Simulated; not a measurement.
Band-structure calculation, with input and output: Ga₄SbAs₃

- system: Ga₄SbAs₃ (P-4m2, 8 atoms in the cell)
- method: DFT PBE, scalar-relativistic, plane waves, PAW, no spin polarisation

The structure was made by a generator, so it may or may not be a known phase. Figures and captions count atoms from 1; the log counts them from 0 in places.

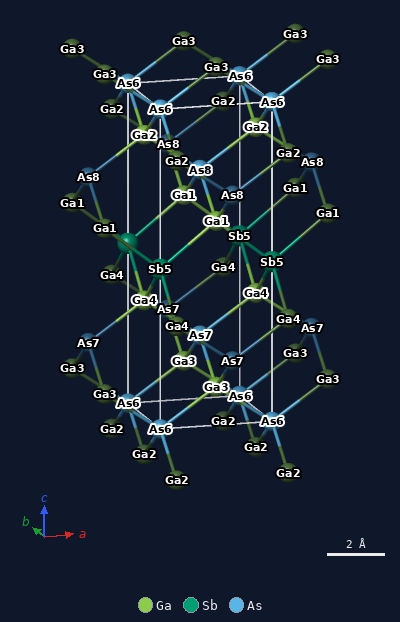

Fig. 1: The structure as given in the input (ball-and-stick view of the cell of the calculation, seen slightly off an axis; neighbours outside the cell are drawn fainter; atoms are numbered from 1 in the order of the input). An atom can appear more than once, as a periodic image. Near neighbours in the periodic cell (some may lie outside the picture): Ga has 2 As at 2.51 Å and 2 Sb at 2.63 Å; Ga has 4 As at 2.51 Å; Sb has 4 Ga at 2.63 Å; As has 4 Ga at 2.51 Å.

### Summary

- outcome: converged
- space group (tolerance 0.01 Å): P-4m2 (115)
- electrons treated: 112
- free energy: −36187.2495 eV
- Fermi energy: 7.585 eV
- gap on the k-point mesh: none (metallic)
- pressure: −0.01 GPa
- largest force (length of the vector): 0.003 eV/Å
- hardware: 4 threads of Intel Xeon (Sapphire Rapids), 64 GiB of memory available, shared host
- wall time: 2 min (CPU time 7.8 min)
- peak memory: 1.7 GiB

### Input
```yaml
crystal:
  lattice:
    - [4.1484388, 0.0, 0.0]
    - [0.0, 4.1484388, 0.0]
    - [0.0, 0.0, 11.7292885]
  atoms:
    - { symbol: Ga, position: [0.5, 0.0, 0.638531] }
    - { symbol: Ga, position: [0.0, 0.5, 0.879645] }
    - { symbol: Ga, position: [0.5, 0.0, 0.120355] }
    - { symbol: Ga, position: [0.0, 0.5, 0.361469] }
    - { symbol: Sb, position: [0.0, 0.0, 0.5] }
    - { symbol: As, position: [0.0, 0.0, 0.0] }
    - { symbol: As, position: [0.5, 0.5, 0.240965] }
    - { symbol: As, position: [0.5, 0.5, 0.759035] }
basis:
  ecutwfc: 420
kpoints:
  mp_grid: { grid: [10, 10, 4] }
  band_path:
    path:
      - [[0.0, 0.0, 0.0], [0.0, 0.5, 0.0], [0.5, 0.5, 0.0], [0.0, 0.0, 0.0], [0.0, 0.0, 0.5], [0.0, 0.5, 0.5], [0.5, 0.5, 0.5], [0.0, 0.0, 0.5]]
      - [[0.0, 0.5, 0.0], [0.0, 0.5, 0.5]]
      - [[0.5, 0.5, 0.0], [0.5, 0.5, 0.5]]
    npoints: 14
hamiltonian:
  xc: pbe
scf:
  occupations: { method: gaussian, width: 0.1 }
  n_extra_bands: 20
output:
  forces: true
  stress: true
  eigenvalues: true
  populations: true
  dos: { projected: true, de: 0.02, nscf_kmesh: { grid: [12, 12, 5] } }
  bader: true
  write_density: true
  write_potential: true
  elf: true
  volumetric_format: npy
```

Command:
```bash
dft run input.yaml --threads 4 --pin off --max-ram 8192MiB --backend cpu --events-out ev --progress --plain --runs-dir out
```

### Log
```
scf.n_extra_bands = 20 over 56 filled bands (N_el = 112.0): the run solves 76 bands
Engine: dft, x86_64-unknown-linux-gnu
Pseudopotentials: kind: paw
Pseudopotential: Ga, paw, valence charge 13, recommended cutoff 420 eV (normal), Ga.paw
Pseudopotential: Sb, paw, valence charge 15, recommended cutoff 420 eV (normal), Sb.paw
Pseudopotential: As, paw, valence charge 15, recommended cutoff 420 eV (normal), As.paw
Functional definition: PBE
  parameter kappa = 0.804
  parameter beta = 0.06672455060314922
  exchange = pbe_x(kappa = kappa, mu = beta*pi^2/3)
  correlation = pbe_c(beta = beta)
Crystal: 8 atoms, lattice volume = 201.856 Å³
Basis set: ecut = 420 eV, 3911 PW (Γ), exchange–correlation on 60×60×160 points (8 copies of the dense FFT grid, shifted against one another)
Bands: 76, of which v1, the nominal top of the filled ones, is band 56 counted from 1 (55 counted from 0)
Symmetry: 8 space group operations
Space group: P-4m2 (ITA 115), of the structure as read, at distance tolerance 5.9e-5 Å
k-points: 63 of 400 (time reversal used)
Non-local potential: Ga, projectors of the file, l = 0: 2, l = 1: 2, l = 2: 3, l = 3: 1
Non-local potential: Sb, projectors of the file, l = 0: 2, l = 1: 2, l = 2: 2, l = 3: 2
Non-local potential: As, projectors of the file, l = 0: 2, l = 1: 2, l = 2: 3, l = 3: 1
PAW form: soft (Blöchl's): semilocal exchange-correlation on the pseudo side does not see the compensation charge
PAW one-centre angular grid: Ga, 590 points (default); XC on 64 Gauss nodes
PAW one-centre angular grid: Sb, 590 points (default); XC on 64 Gauss nodes
PAW one-centre angular grid: As, 590 points (default); XC on 64 Gauss nodes
Initial density: superposition of atomic densities (neutral atoms: chi_scale 0, normalization atom), corrected by the library's trained network
Initial wavefunctions: pseudopotential atomic-orbital guess
Functional: x = pbe(κ = 0.804, μ = 0.2195149727645171), c = pbe(β = 0.06672455060314922)
SCF iter   1: F=—  HF=-36187.257028 eV  |F-HF|=—  |Δ(HF+E_count)|=         —  Δρ=2.01e-3  dr2=1.81e-2  ethr=1.77e-3  ⟨swp⟩=5.8  Hψ=18184  notcnv=0  defer=140
preconditioner: auto → Resta (q_TF=auto, 2.473 Å⁻¹)  ε∞=3.0  [insulator: Δε(μ)=0.388 eV  Ē_g=15.819 eV  σ=0.100 eV  W_gap=0.76  n_scr=56 (ndim 8)  ℏωp=22.2 eV  f_vac=0.101  D(μ)=0.11/eV (n_scr^D=0)  ε∞_Penn≈3.0]
SCF iter   2: F=—  HF=-36187.250025 eV  |F-HF|=—  |Δ(HF+E_count)|=   7.00e-3  Δρ=1.06e-3  dr2=3.48e-3  ethr=1.61e-5  ⟨swp⟩=2.0  Hψ=7118  notcnv=0  defer=175
SCF iter   3: F=—  HF=-36187.249432 eV  |F-HF|=—  |Δ(HF+E_count)|=   5.92e-4  Δρ=4.65e-4  dr2=8.33e-4  ethr=3.11e-6  ⟨swp⟩=2.0  Hψ=6156  notcnv=0  defer=175
SCF iter   4: F=—  HF=-36187.249461 eV  |F-HF|=—  |Δ(HF+E_count)|=   2.86e-5  Δρ=1.76e-4  dr2=1.15e-4  ethr=7.44e-7  ⟨swp⟩=2.0  Hψ=5678  notcnv=0  defer=175
SCF iter   5: F=—  HF=-36187.249528 eV  |F-HF|=—  |Δ(HF+E_count)|=   6.73e-5  Δρ=6.70e-5  dr2=1.65e-5  ethr=1.02e-7  ⟨swp⟩=2.0  Hψ=4928  notcnv=0  defer=175
SCF iter   6: F=—  HF=-36187.249545 eV  |F-HF|=—  |Δ(HF+E_count)|=   1.69e-5  Δρ=3.08e-5  dr2=1.91e-6  ethr=1.47e-8  ⟨swp⟩=2.0  Hψ=6084  notcnv=0  defer=175
SCF iter   7: F=—  HF=-36187.249547 eV  |F-HF|=—  |Δ(HF+E_count)|=   1.61e-6  Δρ=1.10e-5  dr2=2.28e-7  ethr=1.70e-9  ⟨swp⟩=2.0  Hψ=6100  notcnv=0  defer=175
SCF iter   8: F=-36187.249548 eV  HF=-36187.249548 eV  |F-HF|=1.64e-8  |Δ(HF+E_count)|=   6.03e-7  Δρ=3.74e-6  dr2=2.52e-8  ethr=8.93e-11  ⟨swp⟩=15.2  Hψ=36690  notcnv=0
SCF 1 converged in 8 iterations: F = -36187.249548 eV  dr2 = 2.52e-8
  greatest PAW one-centre occupation: 0.999 electrons in one spin orbital (limit 2), on the As atom at site 6 (counted from 0), in its partial waves of l = 2
NSCF: frozen V_eff on 129 k-points
NSCF: frozen V_eff on 84 k-points
SCF converged after 8 iterations
Free energy (F): -36187.249548 eV
Harris-Foulkes:  -36187.249548 eV  (|F-HF|=1.64e-8)
Internal energy: -36187.248997 eV  (E = F + TS)
E sigma→0 (E₀):  -36187.249272 eV
Entropy (-TS):   -0.000550 eV (-0.069 meV/atom)
Fermi energy:    7.584507 eV
--- Per-component energies (eV) ---
  E_band       = -1258.953163
  E_kinetic    = 976.313101
  E_local      = -16050.254287  (includes V_loc(G=0)·N_el)
  E_nonlocal   = 49.837926
  E_hartree    = 7887.342729
  E_xc         = -650.186722
  E_vxc        = -562.971427  (∫ρ·V_xc dr)
  E_paw        = -18038.039402  (= ΣΔE_a)
  E_vpaw       = -1446.550929  (= ΣTr[D̂ρ^β])
  E_aug_tail   = -0.000448  (compensation charges beyond the density's cutoff)
  E_ewald      = -10362.261894
  E_smearing   = -0.000550  (= −TS)
  E_closure    = -0.000000  (closes the sum)
  Σ components = -36187.249548   (vs F -36187.249548, Δ=0.00e0)
--- Forces (eV/Å), atoms counted from 1 ---
  atom   1  Ga    -0.00000000     0.00000000    -0.00328323
  atom   2  Ga    -0.00000000     0.00000000     0.00178293
  atom   3  Ga    -0.00000000     0.00000000    -0.00178293
  atom   4  Ga    -0.00000000     0.00000000     0.00328323
  atom   5  Sb     0.00000000     0.00000000     0.00000000
  atom   6  As     0.00000000     0.00000000     0.00000000
  atom   7  As     0.00000000     0.00000000     0.00024250
  atom   8  As     0.00000000     0.00000000    -0.00024250
  max |Σ_I F_I| component: 9.32e-18 eV/Å
--- Stress (GPa, compression-positive) ---
       -0.011782       0.000000      -0.000000
        0.000000      -0.011782       0.000000
       -0.000000       0.000000      -0.008503
  P = ⅓ Tr σ = -0.0107 GPa (-0.107 kbar)
--- Band table (eV; the first three rows and the last of 63) ---
  k-point 0: bands = ["-27.8121", "-27.8121", "-27.8089", "-27.8089", "-27.8054", "-27.8054", "-27.8035", "-27.8035", "-27.7996", "-27.7996", "-27.7766", "-27.7727", "-27.7727", "-27.7684", "-27.7656", "-20.9073", "-20.9073", "-20.9046", "-20.8925", "-20.8807", "-7.4491", "-7.4069", "-7.3741", "-7.3741", "-7.3546", "-7.3546", "-7.3410", "-7.3372", "-7.3263", "-7.3195", "-7.3107", "-7.3050", "-7.2870", "-7.2870", "-7.2737", "-7.2737", "-7.2499", "-7.2459", "-7.2404", "-7.2399", "-4.7855", "-4.0842", "-3.5807", "-2.1977", "0.8546", "3.2462", "3.4840", "4.8505", "4.8505", "5.6392", "5.6392", "6.0770", "6.0770", "7.3605", "7.4102", "7.5328", "7.5328", "8.8070", "8.9067", "9.1806", "9.3846", "10.2138", "10.7172", "10.9096", "10.9096", "10.9711", "13.4782", "13.4782", "13.6867", "13.6867", "14.1335", "14.4931", "14.5441", "16.7775", "16.7775", "17.0474"]
  k-point 1: bands = ["-27.8121", "-27.8121", "-27.8089", "-27.8089", "-27.8054", "-27.8054", "-27.8035", "-27.8035", "-27.7996", "-27.7996", "-27.7766", "-27.7727", "-27.7727", "-27.7684", "-27.7656", "-20.9073", "-20.9073", "-20.9046", "-20.8925", "-20.8807", "-7.4490", "-7.4076", "-7.3741", "-7.3741", "-7.3547", "-7.3547", "-7.3387", "-7.3371", "-7.3266", "-7.3212", "-7.3107", "-7.3050", "-7.2868", "-7.2868", "-7.2739", "-7.2739", "-7.2499", "-7.2458", "-7.2404", "-7.2400", "-4.7545", "-4.2189", "-3.3942", "-2.3231", "1.0853", "2.4722", "4.3226", "4.8912", "4.8912", "5.4485", "5.4485", "6.3384", "6.3384", "6.3513", "7.3739", "7.3739", "8.3594", "8.7854", "8.8700", "9.2343", "9.6050", "9.9651", "10.5136", "10.8392", "11.1588", "11.1588", "12.6493", "12.6493", "14.3415", "14.5611", "14.5611", "14.6013", "15.1686", "16.3013", "16.3815", "16.3815"]
  k-point 2: bands = ["-27.8121", "-27.8121", "-27.8089", "-27.8089", "-27.8054", "-27.8054", "-27.8035", "-27.8035", "-27.7996", "-27.7996", "-27.7766", "-27.7727", "-27.7727", "-27.7684", "-27.7656", "-20.9073", "-20.9073", "-20.9046", "-20.8925", "-20.8807", "-7.4488", "-7.4082", "-7.3740", "-7.3740", "-7.3548", "-7.3548", "-7.3373", "-7.3354", "-7.3273", "-7.3232", "-7.3107", "-7.3050", "-7.2866", "-7.2866", "-7.2740", "-7.2740", "-7.2499", "-7.2458", "-7.2404", "-7.2400", "-4.7136", "-4.3296", "-3.2104", "-2.4770", "1.5744", "1.7914", "4.9501", "4.9501", "5.2186", "5.3001", "5.3001", "5.4224", "6.6080", "6.6080", "7.1494", "7.1494", "8.6958", "8.7534", "9.2449", "9.3924", "9.4806", "9.7531", "10.3237", "10.6177", "11.6745", "11.6745", "11.9355", "11.9355", "14.9469", "15.1117", "15.1566", "15.4681", "15.4681", "15.5899", "15.5899", "15.8465"]
  k-point 62: bands = ["-27.8108", "-27.8107", "-27.8092", "-27.8092", "-27.8056", "-27.8056", "-27.8039", "-27.8039", "-27.7991", "-27.7990", "-27.7753", "-27.7730", "-27.7730", "-27.7688", "-27.7650", "-20.9095", "-20.9095", "-20.8924", "-20.8880", "-20.8842", "-7.4612", "-7.4382", "-7.4299", "-7.3539", "-7.3407", "-7.3407", "-7.3401", "-7.3276", "-7.3276", "-7.3154", "-7.3154", "-7.2943", "-7.2929", "-7.2800", "-7.2669", "-7.2669", "-7.2545", "-7.2545", "-7.2374", "-7.2374", "-2.7767", "-2.7630", "-2.7615", "-1.0844", "0.8213", "0.8213", "0.9900", "0.9900", "4.4674", "4.4674", "4.5137", "4.5680", "4.5870", "4.5870", "4.6423", "4.8165", "9.7761", "9.7761", "9.8481", "9.8978", "9.9522", "10.0231", "10.0642", "10.0642", "14.6426", "14.8845", "14.8845", "15.0584", "15.1058", "15.3033", "15.4033", "15.4033", "17.2821", "17.2821", "17.9598", "17.9598"]
--- Löwdin populations: 8 sites ---
  site symbol       q [e]
     0     Ga     13.1203
     1     Ga     12.9439
     2     Ga     12.9439
     3     Ga     13.1203
     4     Sb     14.6805
     5     As     15.0194
     6     As     15.0051
     7     As     15.0051
  spilling = 0.001440 (of n_electrons = 112.000000)
--- Bader charges: 8 sites ---
  site symbol  charge [e]  shift [e]
     0     Ga      0.4950     0.0005
     1     Ga      0.6641     0.0003
     2     Ga      0.6642     0.0003
     3     Ga      0.4951     0.0005
     4     Sb     -0.3446     0.0007
     5     As     -0.6667     0.0003
     6     As     -0.6535     0.0003
     7     As     -0.6535     0.0003
  estimated error of the sums over rays = 3.4e-4 e
```

### File bader_charges.tsv
```
# site	symbol	x_ang	y_ang	z_ang	partial_charge_e	electrons	volume_ang3	relative_density_drop	shared_charge_e	partial_wave_shift_e
# quadrature_error_electrons = 3.4e-4
0	Ga	2.0742	0.0000	7.4895	0.49505	30.50495	19.59	-	0.49505	0.00049
1	Ga	0.0000	2.0742	10.3176	0.66414	30.33586	18.46	-	0.66414	0.00026
2	Ga	2.0742	0.0000	1.4117	0.66416	30.33584	18.46	-	0.66416	0.00026
3	Ga	0.0000	2.0742	4.2398	0.49505	30.50495	19.59	-	0.49505	0.00049
4	Sb	0.0000	0.0000	5.8646	-0.34463	51.34463	35.29	-	-0.34463	0.00066
5	As	0.0000	0.0000	0.0000	-0.66672	33.66672	30.17	-	-0.66672	0.00025
6	As	2.0742	2.0742	2.8263	-0.65353	33.65353	30.14	-	-0.65353	0.00029
7	As	2.0742	2.0742	8.9029	-0.65352	33.65352	30.14	-	-0.65352	0.00029
```

### File populations.tsv
```
# site	symbol	l	j	q
# orbitals = lowdin
# n_electrons = 112.000000
# spilling = 0.001440
0	Ga	0_4S	-	1.192871
0	Ga	1_4P	-	1.938128
0	Ga	2_3D	-	9.989290
1	Ga	0_4S	-	1.169562
1	Ga	1_4P	-	1.784921
1	Ga	2_3D	-	9.989447
2	Ga	0_4S	-	1.169562
2	Ga	1_4P	-	1.784921
2	Ga	2_3D	-	9.989447
3	Ga	0_4S	-	1.192871
3	Ga	1_4P	-	1.938128
3	Ga	2_3D	-	9.989290
4	Sb	0_5S	-	1.413904
4	Sb	1_5P	-	3.275199
4	Sb	2_4D	-	9.991447
5	As	0_4S	-	1.504977
5	As	1_4P	-	3.517156
5	As	2_3D	-	9.997307
6	As	0_4S	-	1.506300
6	As	1_4P	-	3.501541
6	As	2_3D	-	9.997306
7	As	0_4S	-	1.506300
7	As	1_4P	-	3.501541
7	As	2_3D	-	9.997306
```

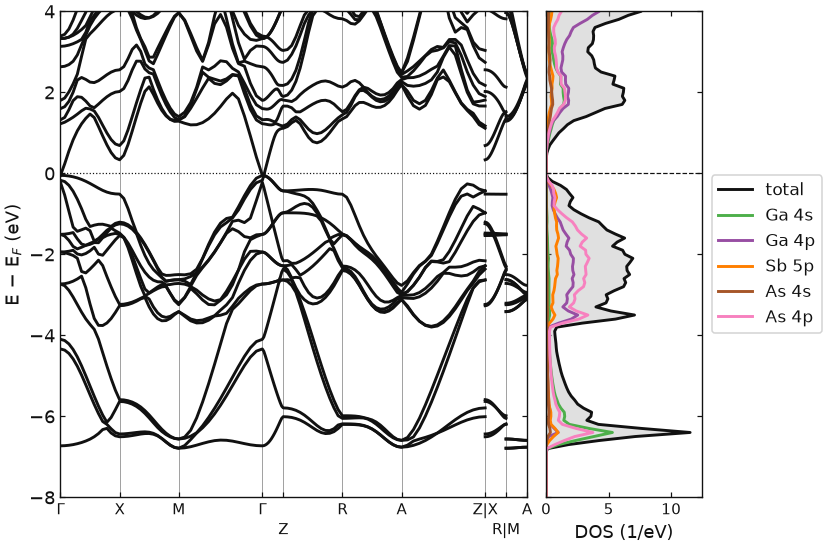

Fig. 2: Band structure along Γ–X–M–Γ–Z–R–A–Z|X–R|M–A and density of states (projected on Löwdin-orthogonalised atomic shells), with energies from the Fermi level. Few states lie at the Fermi level: a semimetal, or a gap closed by the functional.

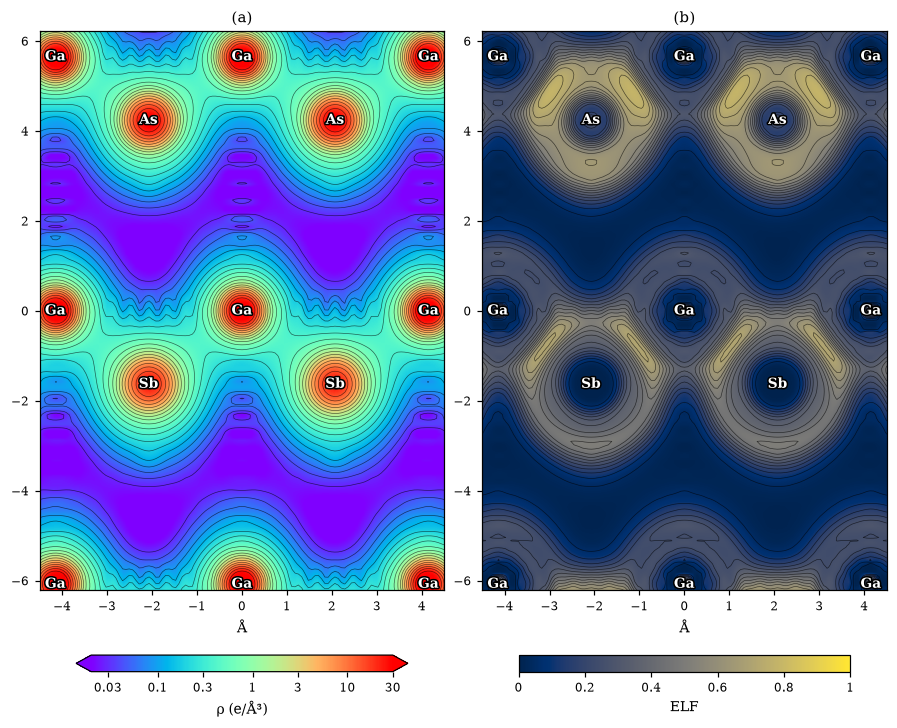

Fig. 3: (a) valence electron density; (b) ELF on the (010) plane of the conventional cell. The section cuts through Ga, Sb and As sites. Ga–Sb (2.63 Å): ρ at the midpoint is about 0.43 e/Å³; the ELF peaks at about 0.70 between the atoms. The density dies away to nearly zero in the voids. Core electrons are frozen (PAW), so the fields are smoothed inside the atomic spheres.

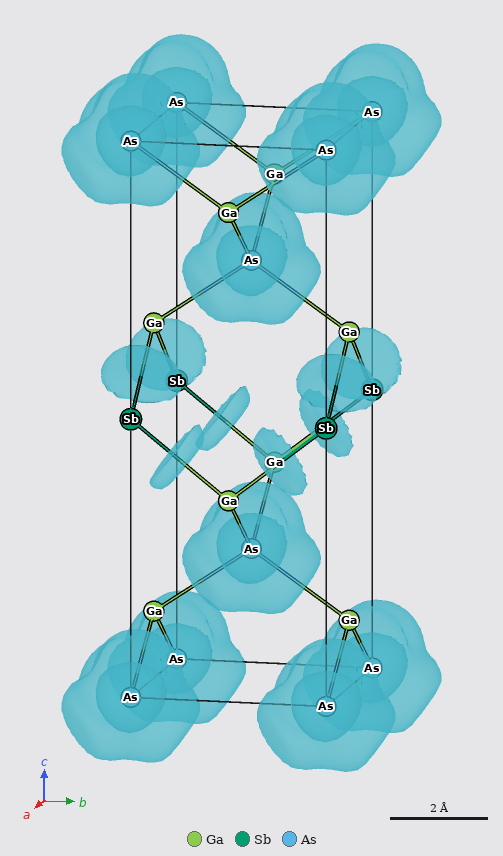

Fig. 4: Isosurface of the ELF at 0.6 (cyan), seen slightly off an axis. Core shells and regions of very low density are left out. Sticks mark near contacts. The outline is the cell set on symmetry axes. Profiles from the grid: Ga–As (2.51 Å): the ELF peaks at about 0.80 between the atoms, which marks a shared electron pair. Ga–Sb (2.63 Å): the ELF peaks at about 0.70 between the atoms.

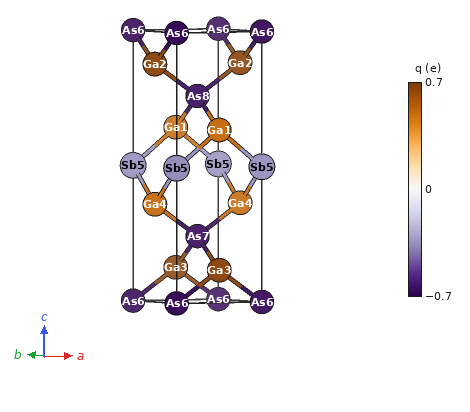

Fig. 5: Bader charges, as the colour of each atom (ball-and-stick view of the cell of the calculation, seen at an oblique angle; atoms are numbered from 1 in the order of the input). By element: Ga +0.49 to +0.66, Sb −0.34 and As −0.67 to −0.65 e.
